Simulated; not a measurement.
Single-point calculation of Y2AlN3

- system: Y2AlN3 (P-3m1, 6 atoms in the cell)
- method: DFT, PBE, plane waves, PAW, no spin polarisation

The structure was made by a generator, so it may or may not be a known phase. Figures and captions count atoms from 1; the log counts them from 0 in places.

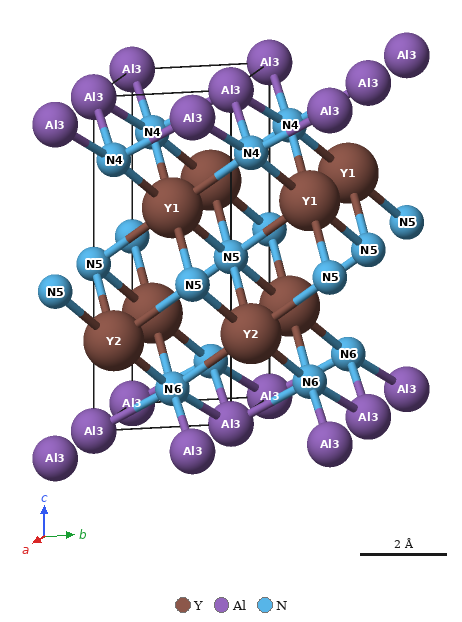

The structure (ball-and-stick view of the cell of the calculation, repeated 2 × 2 × 1, seen slightly off an axis; atoms are numbered from 1 in the order of the input).

Input:
```yaml
crystal:
  lattice:
    - [3.3148268781, 0.0, 0.0]
    - [-1.657413439, 2.8707242856, 0.0]
    - [0.0, 0.0, 7.9774136461]
  atoms:
    - { symbol: "Y", position: [0.3333333333, 0.6666666667, 0.681851974] }
    - { symbol: "Y", position: [0.6666666667, 0.3333333333, 0.318148026] }
    - { symbol: Al, position: [0.0, 0.0, 0.0] }
    - { symbol: "N", position: [0.6666666667, 0.3333333333, 0.8599145382] }
    - { symbol: "N", position: [0.0, 0.0, 0.5] }
    - { symbol: "N", position: [0.3333333333, 0.6666666667, 0.1400854618] }
basis:
  ecutwfc: 420
  ecutrho_ratio: 9
kpoints:
  mp_grid: { grid: [12, 12, 6] }
hamiltonian:
  xc: pbe
scf:
  occupations: { method: gaussian, width: 0.02 }
  initial_density: { chi_scale: 0.1 }
output:
  forces: true
  eigenvalues: true
  stress: true
```

Hardware: 1 thread of Intel Xeon (Granite Rapids), 128 GiB of memory available, shared host.

Launched with:
```bash
dft run input.yaml --threads 1 --pin off --max-ram 2560MiB --backend cpu --events-out ev --progress --plain --runs-dir out
```

Log:
```
Engine: dft, x86_64-unknown-linux-gnu
Pseudopotentials: kind: paw
Pseudopotential: Y, paw, valence charge 11, recommended cutoff 420 eV (normal), Y.paw
Pseudopotential: Al, paw, valence charge 3, recommended cutoff 420 eV (normal), Al.paw
Pseudopotential: N, paw, valence charge 5, recommended cutoff 420 eV (normal), N.paw
Functional definition: PBE
  parameter kappa = 0.804
  parameter beta = 0.06672455060314922
  exchange = pbe_x(kappa = kappa, mu = beta*pi^2/3)
  correlation = pbe_c(beta = beta)
Crystal: 6 atoms, lattice volume = 75.913 Å³
Basis set: ecut = 420 eV, 1515 PW (Γ), exchange–correlation on 72×72×160 points (8 copies of the dense FFT grid, shifted against one another)
Bands: 26, of which v1, the nominal top of the filled ones, is band 20 counted from 1 (19 counted from 0)
Symmetry: 12 space group operations
Space group: P-3m1 (ITA 164), of the structure as read, at distance tolerance 4.2e-5 Å
k-points: 100 of 864
Non-local potential: Y, projectors of the file, l = 0: 3, l = 1: 2, l = 2: 2, l = 3: 1
Non-local potential: Al, projectors of the file, l = 0: 2, l = 1: 2, l = 2: 1
Non-local potential: N, projectors of the file, l = 0: 2, l = 1: 2, l = 2: 1
PAW form: soft (Blöchl's): semilocal exchange-correlation on the pseudo side does not see the compensation charge
PAW one-centre angular grid: Y, 590 points (default); XC on 64 Gauss nodes
PAW one-centre angular grid: Al, 110 points (default); XC on 64 Gauss nodes
PAW one-centre angular grid: N, 110 points (default); XC on 64 Gauss nodes
Initial density: superposition of atomic densities (chi_scale 0.1, normalization cell, long waves kept (reshape's long-wave potential 0.55 eV rms))
Initial wavefunctions: pseudopotential atomic-orbital guess
Functional: x = pbe(κ = 0.804, μ = 0.2195149727645171), c = pbe(β = 0.06672455060314922)
SCF iter   1: F=—  HF=-9397.802486 eV  |F-HF|=—  |Δ(HF+E_count)|=         —  Δρ=6.74e-2  dr2=1.47e1  ethr=3.10e-3  ⟨swp⟩=5.9  Hψ=11451  notcnv=0
preconditioner: auto → Resta (q_TF=auto, 2.452 Å⁻¹)  ε∞=3.9  [insulator: Δε(μ)=0.383 eV  Ē_g=14.910 eV  σ=0.020 eV  W_gap=1.00  n_scr=24 (ndim 8)  ℏωp=25.6 eV  f_vac=0.000  D(μ)=0.00/eV (n_scr^D=0)  ε∞_Penn≈3.9]
SCF iter   2: F=—  HF=-9395.404039 eV  |F-HF|=—  |Δ(HF+E_count)|=    2.40e0  Δρ=3.33e-2  dr2=2.65e0  ethr=3.10e-3  ⟨swp⟩=3.0  Hψ=5164  notcnv=0  defer=159
SCF iter   3: F=—  HF=-9394.884952 eV  |F-HF|=—  |Δ(HF+E_count)|=   5.19e-1  Δρ=1.01e-2  dr2=7.40e-2  ethr=3.10e-3  ⟨swp⟩=3.1  Hψ=5108  notcnv=0  defer=144
SCF iter   4: F=—  HF=-9394.878945 eV  |F-HF|=—  |Δ(HF+E_count)|=   6.01e-3  Δρ=3.48e-3  dr2=1.12e-2  ethr=1.85e-4  ⟨swp⟩=3.1  Hψ=4365  notcnv=0  defer=143
SCF iter   5: F=—  HF=-9394.877283 eV  |F-HF|=—  |Δ(HF+E_count)|=   1.66e-3  Δρ=8.18e-4  dr2=7.45e-4  ethr=2.80e-5  ⟨swp⟩=2.0  Hψ=4099  notcnv=0  defer=54
automatic band count: iteration 5 solves 25 bands in place of 26: the levels show a gap, and the empty bands left out lie too high to hold charge; the band table lists the bands solved (type scf.n_extra_bands for more)
SCF iter   6: F=—  HF=-9394.877310 eV  |F-HF|=—  |Δ(HF+E_count)|=   2.72e-5  Δρ=1.00e-4  dr2=5.24e-6  ethr=1.86e-6  ⟨swp⟩=2.0  Hψ=3335  notcnv=0  defer=54
SCF iter   7: F=—  HF=-9394.877324 eV  |F-HF|=—  |Δ(HF+E_count)|=   1.35e-5  Δρ=2.49e-5  dr2=5.71e-7  ethr=1.31e-8  ⟨swp⟩=2.0  Hψ=3733  notcnv=0  defer=54
SCF iter   8: F=-9394.877324 eV  HF=-9394.877324 eV  |F-HF|=1.27e-8  |Δ(HF+E_count)|=   4.92e-8  Δρ=6.24e-6  dr2=2.69e-8  ethr=2.50e-10  ⟨swp⟩=8.6  Hψ=12335  notcnv=0
SCF 1 converged in 8 iterations: F = -9394.877324 eV  dr2 = 2.69e-8
  greatest PAW one-centre occupation: 0.993 electrons in one spin orbital (limit 2), on the Y atom at site 1 (counted from 0), in its partial waves of l = 0
```

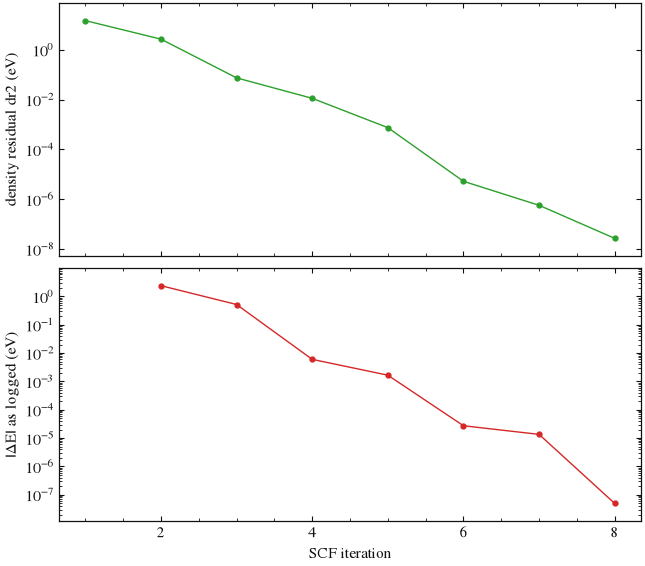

Convergence of the self-consistent field: density residual dr2 and size of the energy change against the SCF iteration. The residual falls at every step.

```
SCF converged after 8 iterations
Free energy (F): -9394.877324 eV
Harris-Foulkes:  -9394.877324 eV  (|F-HF|=1.27e-8)
Internal energy: -9394.877324 eV  (E = F + TS)
E sigma→0 (E₀):  -9394.877324 eV
Fermi energy:    12.097377 eV
--- Per-component energies (eV) ---
  E_band       = -63.130971
  E_kinetic    = 1033.315380
  E_local      = -1534.271842  (includes V_loc(G=0)·N_el)
  E_nonlocal   = 243.520439
  E_hartree    = 512.658412
  E_xc         = -573.300412
  E_vxc        = -665.261680  (∫ρ·V_xc dr)
  E_paw        = -6498.288871  (= ΣΔE_a)
  E_vpaw       = -165.749693  (= ΣTr[D̂ρ^β])
  E_aug_tail   = 0.000002  (compensation charges beyond the density's cutoff)
  E_ewald      = -2578.510432
  E_smearing   = -0.000000  (= −TS)
  E_closure    = -0.000000  (closes the sum)
  Σ components = -9394.877324   (vs F -9394.877324, Δ=0.00e0)
--- Forces (eV/Å), atoms counted from 1 ---
  atom   1  Y      0.00000000     0.00000000     0.00102743
  atom   2  Y     -0.00000000    -0.00000000    -0.00102743
  atom   3  Al     0.00000000    -0.00000000     0.00000000
  atom   4  N     -0.00000000     0.00000000     0.00050963
  atom   5  N      0.00000000     0.00000000     0.00000000
  atom   6  N      0.00000000    -0.00000000    -0.00050963
  max |Σ_I F_I| component: 7.23e-17 eV/Å
--- Stress (GPa, compression-positive) ---
       -0.000066      -0.000000       0.000000
       -0.000000      -0.000066       0.000000
        0.000000      -0.000000       0.004059
  P = ⅓ Tr σ = 0.0013 GPa (0.013 kbar)
--- Band table (eV; the first three rows and the last of 100) ---
  k-point 0: bands = ["-29.0582", "-28.9991", "-9.7700", "-9.1288", "-8.6917", "-8.6917", "-8.6609", "-8.6609", "-2.5356", "-0.6755", "-0.1843", "7.4940", "8.2868", "9.7754", "9.7754", "10.0869", "10.0869", "11.4371", "11.4371", "11.8439", "14.3398", "15.2629", "15.4875", "15.4875", "15.5586"]
  k-point 1: bands = ["-29.0581", "-28.9992", "-9.7623", "-9.1391", "-8.6917", "-8.6917", "-8.6610", "-8.6610", "-2.4831", "-0.8753", "-0.0255", "7.2571", "8.6534", "9.7004", "9.7004", "10.2026", "10.2026", "11.3890", "11.3890", "11.5660", "14.5328", "15.1954", "15.5330", "15.5330", "15.7130"]
  k-point 2: bands = ["-29.0580", "-28.9993", "-9.7463", "-9.1607", "-8.6915", "-8.6915", "-8.6612", "-8.6612", "-2.3572", "-1.1729", "0.1691", "6.9761", "9.3121", "9.6087", "9.6087", "10.3932", "10.3932", "10.9474", "11.2759", "11.2759", "14.7324", "15.3532", "15.6284", "15.6284", "15.9404"]
  k-point 99: bands = ["-28.8810", "-28.8810", "-9.6077", "-9.5268", "-9.5268", "-9.3446", "-8.9940", "-8.9940", "-0.7408", "-0.7408", "-0.1701", "6.3119", "7.9925", "7.9925", "8.3230", "9.3193", "9.3193", "9.8000", "10.8010", "10.8010", "15.8589", "16.3674", "16.3674", "16.5873", "17.6547"]
```

Key numbers:

```tsv
quantity	value
outcome	converged
space group (tolerance 0.01 Å)	P-3m1 (164)
electrons treated	40
free energy	−9394.8773 eV
Fermi energy	12.097 eV
gap on the k-point mesh	0.51 eV
pressure	0.00 GPa
largest force (length of the vector)	0.001 eV/Å
wall time	5.5 s
peak memory	0.52 GiB
```

Notes:

Settings chosen away from the usual ones: scf.initial_density.chi_scale set to 0.1; basis.ecutrho_ratio set to 9.
